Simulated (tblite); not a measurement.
# Run report: C2H3Br (charge +1), geometry relaxation

C2H3Br, charge +1, multiplicity 2, computed with GFN2-xTB geometry optimisation, gas phase (tblite 0.8.0).

It belongs to a series of runs on one base structure; here: X = H replaced by Br.

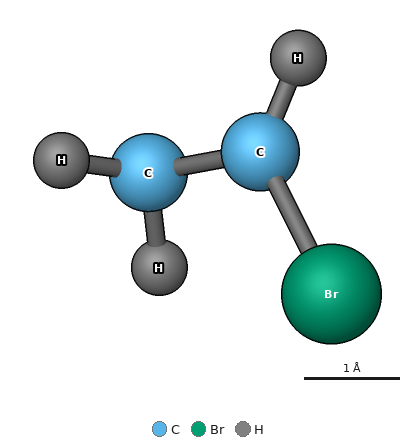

Figure 1. The structure as given in the input (ball-and-stick view, seen at a tilt). Bond lengths as drawn: Br–C 1.93 Å, C–C 1.48 Å and C–H 1.07 to 1.10 Å.

Results in brief

```json
{"quantity": "outcome", "value": "converged"}
{"quantity": "total energy", "value": "−253.1927 eV"}
{"quantity": "hardware", "value": "1 CPU thread, shared host"}
{"quantity": "peak memory", "value": "0.18 GiB"}
```

Input
```
{"job": {"kind": "relax", "xc": "GFN2-xTB", "basis": "xTB"}, "charge": 1, "multiplicity": 2}
C     -0.886800     0.099800    -0.192000
C      0.564700     0.351200    -0.094700
Br     1.745700    -1.115300     0.330700
H     -1.343700     0.226700     0.799600
H     -1.002200    -0.905700    -0.617400
H      0.925500     1.345300    -0.247700
```

The first line tells a small driver script what to run in tblite; the rest is the geometry in Å.

Command:
```bash
OMP_NUM_THREADS=1 python <driver script> task.json out
```

Output
```
step      E/eV     max force
  0    -251.71375    4.974
  1    -252.11608    2.446
  2    -252.30636    2.194
  3    -252.50034    1.151
  4    -252.59628    1.266
  5    -252.65497    1.132
  6    -252.75195    1.022
  7    -252.82524    1.089
  8    -252.92755    1.300
  9    -253.01030    1.176
 10    -253.09238    0.974
 11    -253.13463    0.511
 12    -253.15253    0.700
 13    -253.16421    0.356
 14    -253.17176    0.312
 15    -253.17740    0.349
 16    -253.18194    0.273
 17    -253.18449    0.154
 18    -253.18648    0.166
 19    -253.18794    0.137
 20    -253.18886    0.114
 21    -253.18949    0.079
 22    -253.18999    0.080
 23    -253.19048    0.091
 24    -253.19100    0.087
 25    -253.19148    0.078
 26    -253.19195    0.074
 27    -253.19233    0.058
 28    -253.19253    0.033
 29    -253.19262    0.020
 30    -253.19267    0.010
```

Trajectory as extended XYZ (Å, eV, eV/Å), 31 frames, from step=0 to step=30
```
6
Properties=species:S:1:pos:R:3:forces:R:3 step=0 energy=-251.71375
C    -0.8868    0.0998   -0.1920    4.5470  -1.3960   1.4540
C     0.5647    0.3512   -0.0947   -2.7560  -1.5380   0.0070
Br    1.7457   -1.1153    0.3307   -0.9030   1.3960  -0.7410
H    -1.3437    0.2267    0.7996   -0.7150   0.7870  -0.8140
H    -1.0022   -0.9057   -0.6174   -0.8010   0.2830  -0.1320
H     0.9255    1.3453   -0.2477    0.6270   0.4680   0.2270
6
Properties=species:S:1:pos:R:3:forces:R:3 step=1 energy=-252.11608
C    -0.8219    0.0798   -0.1713    1.2870  -1.5710   1.3630
C     0.5253    0.3292   -0.0946    0.2980   0.4560  -0.0990
Br    1.7328   -1.0953    0.3201   -0.4120   0.8250  -0.6390
H    -1.3539    0.2380    0.7879   -0.5820   0.7660  -1.0230
H    -1.0137   -0.9017   -0.6193   -0.6840   0.1140  -0.0430
H     0.9344    1.3520   -0.2444    0.0930  -0.5900   0.4410
6
Properties=species:S:1:pos:R:3:forces:R:3 step=2 energy=-252.30636
C    -0.7734    0.0406   -0.1360   -1.1200  -1.3510   0.9680
C     0.5183    0.3313   -0.0966    2.0560   0.7650  -0.0420
Br    1.7199   -1.0715    0.3033    0.0900   0.3500  -0.5540
H    -1.3694    0.2576    0.7628   -0.5830   0.7550  -0.8420
H    -1.0317   -0.8980   -0.6208   -0.5040  -0.2030   0.0190
H     0.9394    1.3420   -0.2342    0.0600  -0.3160   0.4520
6
Properties=species:S:1:pos:R:3:forces:R:3 step=3 energy=-252.50034
C    -0.7427   -0.0200   -0.0859   -0.9410  -0.4290   0.5060
C     0.5427    0.3399   -0.0987    0.9790   0.0680  -0.0080
Br    1.7091   -1.0418    0.2770    0.6510  -0.1880  -0.4270
H    -1.3954    0.2902    0.7251   -0.5730   0.7110  -0.4940
H    -1.0579   -0.8986   -0.6221   -0.2950  -0.5590   0.0440
H     0.9473    1.3322   -0.2171    0.1780   0.3960   0.3790
6
Properties=species:S:1:pos:R:3:forces:R:3 step=4 energy=-252.59628
C    -0.7240   -0.0704   -0.0385   -0.5510   0.1940   0.0210
C     0.5648    0.3411   -0.1003   -0.2550  -0.2230   0.0530
Br    1.7139   -1.0231    0.2490    1.0680  -0.6050  -0.3110
H    -1.4264    0.3286    0.6880   -0.3450   0.5380  -0.4010
H    -1.0833   -0.9103   -0.6224   -0.0130  -0.4240   0.2930
H     0.9581    1.3360   -0.1973    0.0960   0.5190   0.3440
6
Properties=species:S:1:pos:R:3:forces:R:3 step=5 energy=-252.65497
C    -0.7232   -0.0918   -0.0153   -0.1800   0.4670  -0.2740
C     0.5701    0.3387   -0.1002   -0.6200  -0.3060   0.1660
Br    1.7343   -1.0243    0.2300    0.9650  -0.4930  -0.3280
H    -1.4468    0.3562    0.6626   -0.2130   0.4180  -0.3670
H    -1.0957   -0.9222   -0.6170    0.1190  -0.2860   0.4580
H     0.9645    1.3454   -0.1817   -0.0710   0.2010   0.3450
6
Properties=species:S:1:pos:R:3:forces:R:3 step=6 energy=-252.75195
C    -0.7309   -0.1136    0.0133    0.2650   0.7840  -0.6000
C     0.5682    0.3293   -0.0948   -0.6550  -0.4030   0.3990
Br    1.7916   -1.0379    0.1905    0.4250   0.0370  -0.4080
H    -1.4849    0.4111    0.6120    0.0760   0.1590  -0.3980
H    -1.1119   -0.9488   -0.5954    0.2600  -0.0590   0.6780
H     0.9711    1.3619   -0.1471   -0.3720  -0.5180   0.3290
6
Properties=species:S:1:pos:R:3:forces:R:3 step=7 energy=-252.82524
C    -0.7427   -0.1092    0.0179    0.4680   0.6280  -0.6700
C     0.5602    0.3164   -0.0835   -0.3560  -0.3060   0.4690
Br    1.8416   -1.0505    0.1577   -0.0420   0.4230  -0.4330
H    -1.5080    0.4499    0.5724    0.1600   0.0820  -0.3910
H    -1.1162   -0.9700   -0.5679    0.2650   0.0950   0.7260
H     0.9681    1.3653   -0.1181   -0.4960  -0.9220   0.2990
6
Properties=species:S:1:pos:R:3:forces:R:3 step=8 energy=-252.92755
C    -0.7554   -0.0935    0.0132    0.2390   0.2660  -0.4760
C     0.5471    0.2920   -0.0574    0.2200  -0.0470   0.4090
Br    1.9168   -1.0608    0.0984   -0.5730   0.7600  -0.3670
H    -1.5414    0.5125    0.5036    0.4070  -0.1040  -0.4610
H    -1.1183   -1.0013   -0.5120    0.2220   0.2980   0.6680
H     0.9544    1.3531   -0.0675   -0.5150  -1.1720   0.2270
6
Properties=species:S:1:pos:R:3:forces:R:3 step=9 energy=-253.01030
C    -0.7640   -0.0723   -0.0021    0.0960  -0.2210  -0.2160
C     0.5390    0.2719   -0.0311    0.5340   0.0580   0.2430
Br    1.9620   -1.0574    0.0512   -0.8070   0.8150  -0.2620
H    -1.5552    0.5529    0.4479    0.4050  -0.0770  -0.4300
H    -1.1137   -1.0185   -0.4592    0.1170   0.3630   0.4850
H     0.9352    1.3254   -0.0282   -0.3450  -0.9380   0.1800
6
Properties=species:S:1:pos:R:3:forces:R:3 step=10 energy=-253.09238
C    -0.7603   -0.0656   -0.0129   -0.4610  -0.1560   0.1570
C     0.5386    0.2519   -0.0025    0.6340  -0.1440   0.0460
Br    1.9873   -1.0343   -0.0020   -0.7440   0.6160  -0.1260
H    -1.5643    0.5945    0.3819    0.6160  -0.2340  -0.4350
H    -1.1112   -1.0276   -0.4007   -0.0050   0.1370   0.2080
H     0.9130    1.2830    0.0147   -0.0400  -0.2180   0.1510
6
Properties=species:S:1:pos:R:3:forces:R:3 step=11 energy=-253.13463
C    -0.7615   -0.0580   -0.0224   -0.0030  -0.3740   0.2260
C     0.5453    0.2381    0.0119    0.1970  -0.2940  -0.0800
Br    1.9719   -1.0069   -0.0224   -0.3860   0.2270  -0.0770
H    -1.5465    0.5974    0.3512    0.1580   0.1790  -0.2090
H    -1.1057   -1.0230   -0.3713   -0.1470  -0.1880  -0.0230
H     0.8997    1.2543    0.0314    0.1800   0.4500   0.1620
6
Properties=species:S:1:pos:R:3:forces:R:3 step=12 energy=-253.15253
C    -0.7528   -0.0775   -0.0055   -0.5700   0.2860   0.2500
C     0.5535    0.2227    0.0218    0.0300   0.0380  -0.0520
Br    1.9724   -0.9834   -0.0554   -0.0410  -0.1170  -0.0370
H    -1.5517    0.6270    0.3045    0.6080  -0.2590  -0.2310
H    -1.1155   -1.0318   -0.3462   -0.1380  -0.3620  -0.0570
H     0.8973    1.2449    0.0593    0.1100   0.4140   0.1270
6
Properties=species:S:1:pos:R:3:forces:R:3 step=13 energy=-253.16421
C    -0.7581   -0.0768   -0.0010   -0.1280  -0.0400   0.0570
C     0.5544    0.2213    0.0210   -0.1210   0.2440  -0.0170
Br    1.9691   -0.9825   -0.0571   -0.0210  -0.1410  -0.0410
H    -1.5434    0.6255    0.2994    0.3330  -0.0450  -0.1190
H    -1.1182   -1.0370   -0.3462   -0.0860  -0.1930   0.0130
H     0.8993    1.2515    0.0623    0.0230   0.1740   0.1070
6
Properties=species:S:1:pos:R:3:forces:R:3 step=14 energy=-253.17176
C    -0.7617   -0.0818    0.0060    0.1380  -0.1820  -0.1260
C     0.5532    0.2232    0.0223   -0.1620   0.2660   0.0080
Br    1.9696   -0.9819   -0.0661   -0.0640  -0.1040  -0.0340
H    -1.5348    0.6314    0.2846    0.1510   0.0470  -0.0260
H    -1.1237   -1.0465   -0.3407   -0.0180  -0.0430   0.0920
H     0.9005    1.2575    0.0723   -0.0450   0.0180   0.0860
6
Properties=species:S:1:pos:R:3:forces:R:3 step=15 energy=-253.17740
C    -0.7628   -0.0891    0.0099    0.2240  -0.1600  -0.2140
C     0.5506    0.2270    0.0254   -0.1190   0.1760   0.0030
Br    1.9683   -0.9799   -0.0784   -0.0760  -0.0850  -0.0220
H    -1.5237    0.6395    0.2658    0.0190   0.0770   0.0350
H    -1.1289   -1.0561   -0.3301    0.0270   0.0060   0.1240
H     0.8996    1.2606    0.0859   -0.0750  -0.0140   0.0750
6
Properties=species:S:1:pos:R:3:forces:R:3 step=16 energy=-253.18194
C    -0.7625   -0.0961    0.0086    0.1700  -0.0650  -0.2040
C     0.5471    0.2311    0.0303    0.0010   0.0390  -0.0340
Br    1.9672   -0.9782   -0.0940   -0.0920  -0.0570  -0.0050
H    -1.5117    0.6502    0.2438   -0.0620   0.0490   0.0570
H    -1.1328   -1.0667   -0.3135    0.0520   0.0120   0.1170
H     0.8958    1.2616    0.1033   -0.0690   0.0220   0.0690
6
Properties=species:S:1:pos:R:3:forces:R:3 step=17 energy=-253.18449
C    -0.7612   -0.0988    0.0025    0.0860   0.0030  -0.1280
C     0.5454    0.2336    0.0331    0.0890  -0.0320  -0.0710
Br    1.9645   -0.9780   -0.1035   -0.0820  -0.0490   0.0050
H    -1.5037    0.6562    0.2313   -0.1000   0.0260   0.0450
H    -1.1333   -1.0730   -0.3003    0.0500  -0.0130   0.0810
H     0.8915    1.2621    0.1153   -0.0430   0.0650   0.0690
6
Properties=species:S:1:pos:R:3:forces:R:3 step=18 energy=-253.18648
C    -0.7596   -0.0993   -0.0057   -0.0060   0.0530  -0.0270
C     0.5456    0.2352    0.0338    0.1300  -0.0390  -0.0950
Br    1.9613   -0.9798   -0.1098   -0.0670  -0.0410   0.0080
H    -1.4992    0.6603    0.2238   -0.0890  -0.0160   0.0120
H    -1.1321   -1.0779   -0.2888    0.0440  -0.0260   0.0400
H     0.8871    1.2635    0.1252   -0.0130   0.0690   0.0620
6
Properties=species:S:1:pos:R:3:forces:R:3 step=19 energy=-253.18794
C    -0.7578   -0.0982   -0.0134   -0.0470   0.0650   0.0560
C     0.5477    0.2367    0.0313    0.1000  -0.0070  -0.0930
Br    1.9566   -0.9832   -0.1116   -0.0410  -0.0370   0.0040
H    -1.4979    0.6609    0.2224   -0.0670  -0.0370  -0.0230
H    -1.1295   -1.0807   -0.2817    0.0420  -0.0240   0.0080
H     0.8839    1.2665    0.1314    0.0120   0.0400   0.0490
6
Properties=species:S:1:pos:R:3:forces:R:3 step=20 energy=-253.18886
C    -0.7565   -0.0965   -0.0172   -0.0520   0.0530   0.0870
C     0.5503    0.2383    0.0272    0.0340   0.0310  -0.0650
Br    1.9529   -0.9870   -0.1109   -0.0250  -0.0280  -0.0040
H    -1.4994    0.6597    0.2237   -0.0320  -0.0510  -0.0450
H    -1.1268   -1.0821   -0.2789    0.0480  -0.0030  -0.0030
H     0.8827    1.2697    0.1346    0.0280  -0.0020   0.0300
6
Properties=species:S:1:pos:R:3:forces:R:3 step=21 energy=-253.18949
C    -0.7558   -0.0950   -0.0177   -0.0250   0.0240   0.0710
C     0.5524    0.2401    0.0227   -0.0310   0.0460  -0.0250
Br    1.9495   -0.9903   -0.1092   -0.0150  -0.0200  -0.0130
H    -1.5019    0.6573    0.2255   -0.0180  -0.0400  -0.0460
H    -1.1242   -1.0822   -0.2788    0.0530   0.0160   0.0000
H     0.8830    1.2722    0.1359    0.0360  -0.0260   0.0130
6
Properties=species:S:1:pos:R:3:forces:R:3 step=22 energy=-253.18999
C    -0.7555   -0.0940   -0.0159   -0.0030  -0.0030   0.0310
C     0.5535    0.2419    0.0191   -0.0660   0.0420   0.0170
Br    1.9472   -0.9926   -0.1094   -0.0170  -0.0090  -0.0190
H    -1.5046    0.6559    0.2243   -0.0110  -0.0280  -0.0360
H    -1.1215   -1.0825   -0.2778    0.0550   0.0310   0.0100
H     0.8839    1.2734    0.1381    0.0410  -0.0330  -0.0030
6
Properties=species:S:1:pos:R:3:forces:R:3 step=23 energy=-253.19048
C    -0.7556   -0.0933   -0.0135    0.0150  -0.0200  -0.0130
C     0.5535    0.2436    0.0169   -0.0710   0.0250   0.0520
Br    1.9450   -0.9942   -0.1122   -0.0210   0.0000  -0.0230
H    -1.5069    0.6555    0.2194   -0.0170  -0.0110  -0.0190
H    -1.1181   -1.0832   -0.2745    0.0480   0.0270   0.0170
H     0.8852    1.2735    0.1423    0.0450  -0.0210  -0.0140
6
Properties=species:S:1:pos:R:3:forces:R:3 step=24 energy=-253.19100
C    -0.7560   -0.0927   -0.0114    0.0150  -0.0220  -0.0470
C     0.5527    0.2453    0.0167   -0.0420   0.0060   0.0760
Br    1.9428   -0.9951   -0.1187   -0.0280   0.0070  -0.0230
H    -1.5092    0.6569    0.2098   -0.0230  -0.0020  -0.0020
H    -1.1138   -1.0850   -0.2674    0.0300   0.0100   0.0180
H     0.8866    1.2726    0.1494    0.0470   0.0020  -0.0220
6
Properties=species:S:1:pos:R:3:forces:R:3 step=25 energy=-253.19148
C    -0.7567   -0.0922   -0.0108    0.0060  -0.0100  -0.0550
C     0.5513    0.2467    0.0185    0.0020  -0.0080   0.0780
Br    1.9401   -0.9954   -0.1274   -0.0290   0.0090  -0.0190
H    -1.5110    0.6593    0.1975   -0.0310   0.0000   0.0070
H    -1.1088   -1.0875   -0.2576    0.0060  -0.0160   0.0110
H     0.8882    1.2711    0.1582    0.0460   0.0250  -0.0230
6
Properties=species:S:1:pos:R:3:forces:R:3 step=26 energy=-253.19195
C    -0.7575   -0.0917   -0.0118   -0.0060   0.0060  -0.0400
C     0.5501    0.2480    0.0221    0.0380  -0.0110   0.0620
Br    1.9368   -0.9955   -0.1377   -0.0260   0.0080  -0.0140
H    -1.5129    0.6623    0.1837   -0.0300  -0.0090   0.0060
H    -1.1036   -1.0912   -0.2460   -0.0150  -0.0300   0.0030
H     0.8902    1.2700    0.1680    0.0390   0.0360  -0.0180
6
Properties=species:S:1:pos:R:3:forces:R:3 step=27 energy=-253.19233
C    -0.7582   -0.0908   -0.0136   -0.0060   0.0160  -0.0140
C     0.5496    0.2495    0.0266    0.0450  -0.0070   0.0360
Br    1.9325   -0.9957   -0.1478   -0.0130   0.0020  -0.0080
H    -1.5152    0.6646    0.1706   -0.0250  -0.0180  -0.0010
H    -1.0985   -1.0952   -0.2346   -0.0280  -0.0260  -0.0030
H     0.8929    1.2697    0.1772    0.0260   0.0330  -0.0100
6
Properties=species:S:1:pos:R:3:forces:R:3 step=28 energy=-253.19253
C    -0.7585   -0.0901   -0.0148    0.0000   0.0150   0.0030
C     0.5498    0.2506    0.0298    0.0290   0.0020   0.0150
Br    1.9293   -0.9961   -0.1537    0.0000  -0.0040  -0.0040
H    -1.5177    0.6651    0.1631   -0.0130  -0.0230  -0.0060
H    -1.0955   -1.0976   -0.2282   -0.0280  -0.0100  -0.0040
H     0.8956    1.2701    0.1821    0.0120   0.0200  -0.0040
6
Properties=species:S:1:pos:R:3:forces:R:3 step=29 energy=-253.19262
C    -0.7584   -0.0897   -0.0149    0.0070   0.0080   0.0080
C     0.5503    0.2513    0.0311    0.0110   0.0070   0.0040
Br    1.9280   -0.9965   -0.1542    0.0070  -0.0080  -0.0020
H    -1.5193    0.6637    0.1626   -0.0070  -0.0160  -0.0060
H    -1.0951   -1.0978   -0.2280   -0.0200   0.0000  -0.0020
H     0.8975    1.2710    0.1818    0.0020   0.0090  -0.0010
6
Properties=species:S:1:pos:R:3:forces:R:3 step=30 energy=-253.19267
C    -0.7580   -0.0895   -0.0143    0.0060   0.0010   0.0050
C     0.5509    0.2516    0.0312   -0.0020   0.0060  -0.0010
Br    1.9282   -0.9970   -0.1519    0.0050  -0.0060  -0.0010
H    -1.5205    0.6617    0.1659    0.0000  -0.0080  -0.0040
H    -1.0962   -1.0968   -0.2312   -0.0070   0.0070   0.0000
H     0.8987    1.2719    0.1788   -0.0040   0.0000   0.0000
```

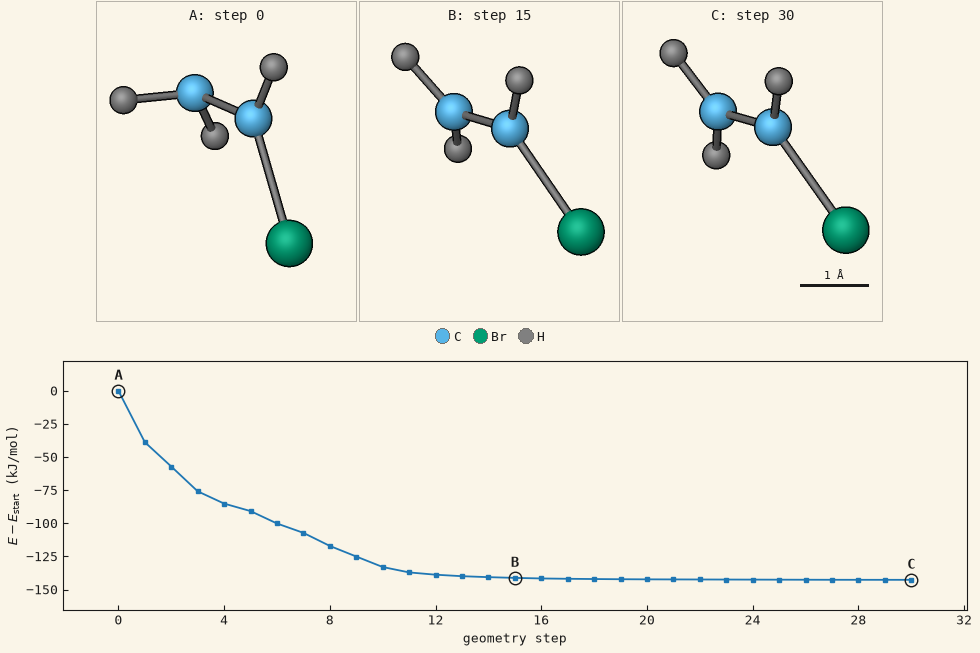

Figure 2. Frames of the relaxation (ball-and-stick view, seen at a tilt) above the curves, on which the letters mark them (steps are counted from 0).

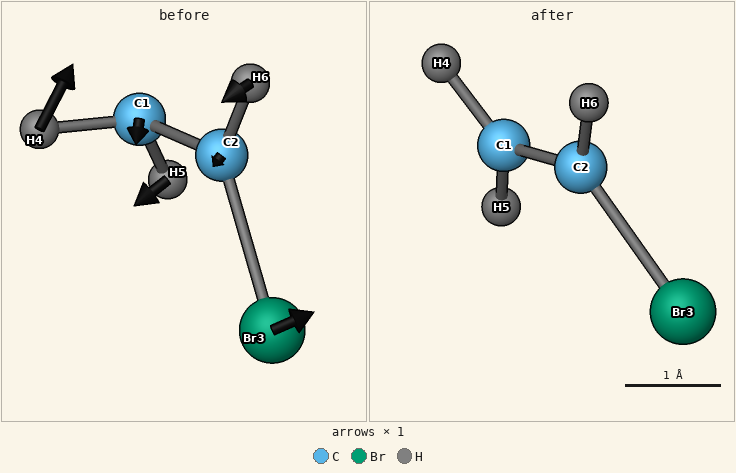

Figure 3. Before (left) and after (right) the relaxation, at one scale (ball-and-stick view, seen at a tilt). The black arrows give the displacements, at true length. The atom that moves furthest after the best rigid fit is H4 (0.81 Å). Largest moves by element: H 0.81 Å, Br 0.50 Å, C 0.29 Å. Among the contacts that change: C1–C2 1.476 → 1.353 Å, C2–Br3 1.930 → 1.868 Å, C2–H6 1.069 → 1.088 Å, C1–H4 1.099 → 1.085 Å. Among the angles that change: C2–C1–H5 106.5° → 122.8°, C2–C1–H4 109.2° → 120.0°, Br3–C2–H6 122.1° → 113.9°. After 30 geometry steps the energy has fallen by 142.7 kJ/mol. The largest force component goes from 4.5 to 0.008 eV/Å. (Atoms are counted from 1 in the order of the input.)

Cost: the GFN2-xTB geometry optimisation behind this (6 atoms in its input) needed 0.28 s of wall time on one thread of AMD EPYC. The machine was shared, so the time is rough.
